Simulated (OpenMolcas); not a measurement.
**doublet [BeH2]+: a chain of runs**

Wanted: the energy (ROHF/6-31G*), then the energy (FCI/6-31G*) of doublet [BeH2]+. 

Program for the calculation: OpenMolcas 26.06.

### Step 1. Starting point

[BeH2]+: 3 atoms, total charge +1, spin state doublet. SMILES of the parent species: `[BeH2]`. The shape comes from GFN2-xTB, which is rough for such elements, and wasn't checked as a minimum. That shape belongs to the parent species and isn't relaxed for this state.

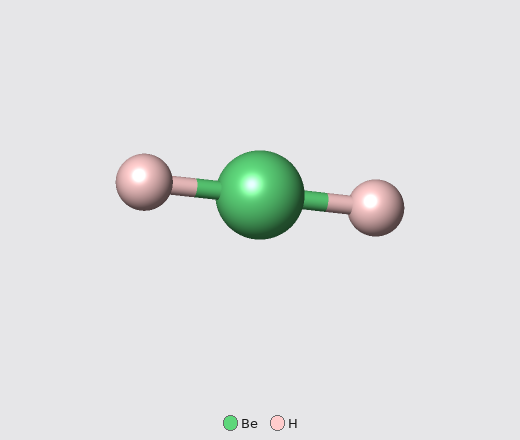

The structure, seen from a chosen angle (beryllium green, hydrogen pink).

### Step 2. The energy at ROHF/6-31G(d) (spherical functions) (run 1)

Input file input.xyz:

```xyz
3

Be     0.000610    -0.000320     0.000290
H      0.710620     0.942160     0.493580
H     -0.711220    -0.941840    -0.493870
```

Input file step1.input:

```
&GATEWAY
  BASLIB = $CurrDir
  COORD = input.xyz
  BASIS = 6-31Gs
  GROUP = NoSym

&SEWARD

&SCF
  UHF
  CHARGE = 1
  SPIN = 2
  PRORBITALS = 1 1

&RASSCF
  FILEORB = $Project.UnaOrb
  SPIN = 2
  NACTEL = 1 0 0
  INACTIVE = 2
  RAS2 = 1
  OUTORBITALS = Canonical
  ORBLISTING = Nothing
```

The basis set 6-31G* is read from a file made from the Basis Set Exchange's data (not shown).

Started as:

```
$ export MOLCAS_MEM=1860
$ pymolcas step1.input > step1.log
```

Log:

```text
--- Start Module: gateway ---

                                              &GATEWAY

                       available to each process: 1.9 GB of memory, 1 thread

 Basis Set     1 Label: BE.6-31GS
 Basis set is read from library:.
 basistype.tbl is not found

 Basis Set     2 Label: H.6-31GS
 Basis set is read from library:.
 basistype.tbl is not found

++    Symmetry information:
      ---------------------

                    Character Table for C1

                             E
                    a        1  x, y, xy, Rz, z, xz, Ry, yz, Rx, I
--

++    Basis set information:
      ----------------------

      Basis set label: BE.6-31GS.........

      Electronic valence basis set:
      ------------------
      Associated Effective Charge   4.000000 au
      Associated Actual Charge      4.000000 au
      Nuclear Model: Point charge

      Shell  nPrim  nBasis  Cartesian Spherical Contaminant
         s      10       3        X
         p       4       2        X
         d       1       1                 X

      Basis set label: H.6-31GS.........

      Electronic valence basis set:
      ------------------
      Associated Effective Charge   1.000000 au
      Associated Actual Charge      1.000000 au
      Nuclear Model: Point charge

      Shell  nPrim  nBasis  Cartesian Spherical Contaminant
         s       4       2        X
--

++    Molecular structure info:
      -------------------------

                    ************************************************
                    **** Cartesian Coordinates / bohr, angstrom ****
                    ************************************************

     Center  Label                x              y              z                     x              y              z
        1      BE1              0.001153      -0.000605       0.000548              0.000610      -0.000320       0.000290
        2      H2               1.342877       1.780424       0.932731              0.710620       0.942160       0.493580
        3      H3              -1.344011      -1.779820      -0.933279             -0.711220      -0.941840      -0.493870

                    ***************************************
                    *    InterNuclear Distances / bohr    *
                    ***************************************

               1 BE1           2 H2            3 H3
    1 BE1      0.000000
    2 H2       2.416869        0.000000
    3 H3       2.418079        4.834946        0.000000

                    *******************************************
                    *    InterNuclear Distances / angstrom    *
                    *******************************************

               1 BE1           2 H2            3 H3
    1 BE1      0.000000
    2 H2       1.278952        0.000000
    3 H3       1.279592        2.558543        0.000000

                    **************************************
                    *    Valence Bond Angles / degree    *
                    **************************************
                          Atom centers                 Phi
                      2 H2       1 BE1      3 H3       179.90
--

            Nuclear Potential Energy              3.51606755 au

--- Stop Module: gateway /rc=_RC_ALL_IS_WELL_ ---

--- Start Module: seward ---

                                              &SEWARD

                       available to each process: 1.9 GB of memory, 1 thread

               SEWARD will generate:
                  Multipole Moment integrals up to order  2
                  Kinetic Energy integrals
                  Nuclear Attraction integrals (point charge)
                  One-Electron Hamiltonian integrals
                  Velocity integrals
                  Orbital angular momentum around (  0.0008  -0.0004   0.0004 )
                  Velocity quadrupole around (  0.0008  -0.0004   0.0004 )
                  Two-Electron Repulsion integrals

                   Integrals are discarded if absolute value <: 1.00E-14
                   Integral cutoff threshold is set to       <: 1.00E-16

            Nuclear Potential Energy              3.51606755 au

      Basis set specifications :
      Symmetry species         a
      Basis functions           18

--- Stop Module: seward /rc=_RC_ALL_IS_WELL_ ---

--- Start Module: scf ---

                                                &SCF

                       available to each process: 1.9 GB of memory, 1 thread

++    Input section:
      --------------

      Header of the integral files:

      Cartesian coordinates in angstrom:
      -----------------------------------------------------
      No.  Label        X            Y            Z
      -----------------------------------------------------
       1   BE1        0.00061000  -0.00032000   0.00029000
       2   H2         0.71062000   0.94216000   0.49358000
       3   H3        -0.71122000  -0.94184000  -0.49387000
      -----------------------------------------------------
      Nuclear repulsion energy =    3.51606755
--

++    Orbital specifications:
      -----------------------

      Symmetry species               1
                                     a
      Frozen orbitals                0
      Start temperature = 0.500
      End temperature   = 0.010
      Temperature Factor= 0.460
      Deleted orbitals               0
      Total number of orbitals      18
      Number of basis functions     18
--

      Molecular charge                           1.000

++    Optimization specifications:
      ----------------------------

[... 20 lines left out ...]
++ Convergence information
                               UHF SCF        iterations: Energy and convergence statistics
[... 26 lines left out ...]
       Convergence after  17 Iterations
[... 3 lines left out ...]
 *                                             SCF/KS-DFT Program, Final results                                             *
 *                                                       Final Results                                                       *
[... 69 lines left out ...]
      Title: Natural orbitals
[... 18 lines left out ...]
      Dipole Moment (debye):
[... 34 lines left out ...]
      Nuclear repulsion energy =    3.51606755
[... 15 lines left out ...]
++    Orbital specifications:
      -----------------------

      Symmetry species                           1
                                                 a
      Frozen orbitals                            0
      Inactive orbitals                          2
      Active orbitals                            1
      RAS1 orbitals                              0
      RAS2 orbitals                              1
      RAS3 orbitals                              0
      Secondary orbitals                        15
      Deleted orbitals                           0
      Number of basis functions                 18
--

++    CI expansion specifications:
      ----------------------------

      Number of CSFs                             1
      Number of determinants                     1
      Number of root(s) required                 1
      Root chosen for geometry opt.              1
      CI root used                               1

      highest root included in the CI            1
      max. size of the explicit Hamiltonian      1
--

++    Optimization specifications:
      ----------------------------

      RASSCF algorithm: Conventional
      Maximum number of macro iterations       200
      Maximum number of SX iterations          100
      Threshold for RASSCF energy            1.000E-08
      Threshold for max MO rotation          1.000E-01
      Threshold for max BLB element          1.000E-04
      Level shift parameter                  5.000E-01
      Make Quasi-Newton update
--

      The MO-coefficients are taken from the file:
      step1.UnaOrb
      Title:UHF natural orbitals

      Total molecular charge    1.00

      ************************************************************************************************************************
      *                                            Wave function control section                                             *
      ************************************************************************************************************************

                                         RASSCF iterations: Energy and convergence statistics
                                         ----------------------------------------------------

          iter iter root      energy       change     param      element    value   shift minimum  type update hh:mm:ss
 Nr of preliminary CI iterations:   1
        1   1    8    1   -15.32772096    0.00E+00   9.64E-03    3  18 1  2.06E-02*  0.34   0.00    SX    NO    0:00:00
        2   1    7    1   -15.32832443   -6.03E-04*  3.40E-03    2   4 1 -7.26E-03*  0.34   0.00    SX    NO    0:00:00
        3   1    7    1   -15.32842352   -9.91E-05*  2.29E-03    2   4 1 -3.88E-03*  0.34   0.00    SX    NO    0:00:00
[... 17 lines of this table left out ...]
       21   1    4    1   -15.33804364   -7.96E-10   1.30E-05    2   8 1  6.83E-06   0.44   1.18    QN   YES    0:00:00
      Convergence after 21 iterations
       22   1    4    1   -15.33804364   -5.66E-11   1.30E-05    2   8 1  2.68E-06   0.44   1.18    QN   YES    0:00:00

      ************************************************************************************************************************
                                                      Wave function printout:
                       occupation of active orbitals, and spin coupling of open shells (u,d: Spin up or down)
      ************************************************************************************************************************

      Note: transformation to natural orbitals
      has been made, which may change the order of the CSFs.

      printout of CI-coefficients larger than  0.05 for root  1
      energy=     -15.338044
      conf/sym  1     Coeff  Weight
             1  u   1.00000 1.00000

      Natural orbitals and occupation numbers for root  1
      sym 1:   1.000000

      ************************************************************************************************************************
      *                                                    Final results                                                     *
      ************************************************************************************************************************

++    Final optimization conditions:
      ------------------------------

      Average CI energy                             -15.33804364
      RASSCF energy for state  1                    -15.33804364
      Super-CI energy                                -0.00000000
      RASSCF energy change                           -0.00000000
      Max change in MO coefficients               6.294E-06
      Max non-diagonal density matrix element     1.298E-05
      Maximum BLB matrix element                  2.682E-06
      (orbital pair   2,   8 in symmetry   1)
      Norm of electronic gradient            3.255E-06
--

      Final state energy(ies):
      ------------------------

::    RASSCF root number  1 Total energy:    -15.33804364
      Von Neumann Entropy (Root   1) =  0.50000

      Mulliken population analysis for root number:  1
      -----------------------------------------------

++    Molecular charges:
      ------------------

      Mulliken charges per centre
      ---------------------------

                BE1     H2      H3
      Total    3.4129  0.8925  0.6946

      N-E      0.5871  0.1075  0.3054

      Total electronic charge=    5.000000

      Total            charge=    1.000000
--

      Expectation values of various properties for root number:  1
      -----------------------------------------------------------

++    Molecular properties:
      ---------------------

      Charge (e):
                      =    1.0000
      Dipole Moment (debye):
      Origin of the operator (angstrom)=    0.0004   -0.0002    0.0002
                   X= -1.8910E+00               Y= -2.5091E+00               Z= -1.3137E+00           Total=  3.4054E+00
      Center of Charge (angstrom)
                     X=   -0.39324993               Y=   -0.52260578               Z=   -0.27328800
      Quadrupole Moment (debye*angstrom):
      Origin of the operator (angstrom)=    0.0004   -0.0002    0.0002
                  XX= -3.7925E+00              XY=  6.5877E-01              XZ=  3.4577E-01              YY= -3.4193E+00
                  YZ=  4.5732E-01              ZZ= -4.0505E+00
      In traceless form (debye*angstrom)
                  XX= -5.7581E-02              XY=  9.8816E-01              XZ=  5.1866E-01              YY=  5.0224E-01
                  YZ=  6.8598E-01              ZZ= -4.4466E-01
--

      Mulliken spin population analysis for root number:  1
      ---------------------------------------------------

++    Molecular charges:
      ------------------

      Mulliken spin population per centre
      ---------------------------

                BE1     H2      H3
      Total    0.3391  0.0255  0.6354

      Total electronic spin=    1.000000
--

      Canonical orbitals are written to the RASORB file
      Natural orbitals for root   1 are written to the RASORB.1 file
      Spin density orbitals for root   1 are written to the SPDORB.1 file

--- Stop Module: rasscf /rc=_RC_ALL_IS_WELL_ ---

.##################.
.# Happy landing! #.
.##################.

    Timing: Wall=2.54 User=1.73 System=0.43
```

Wall time 2.8 s (1 thread of Arm Neoverse V2, shared host); peak memory 0.37 GiB.

(Part 1 of 2 ends here.)
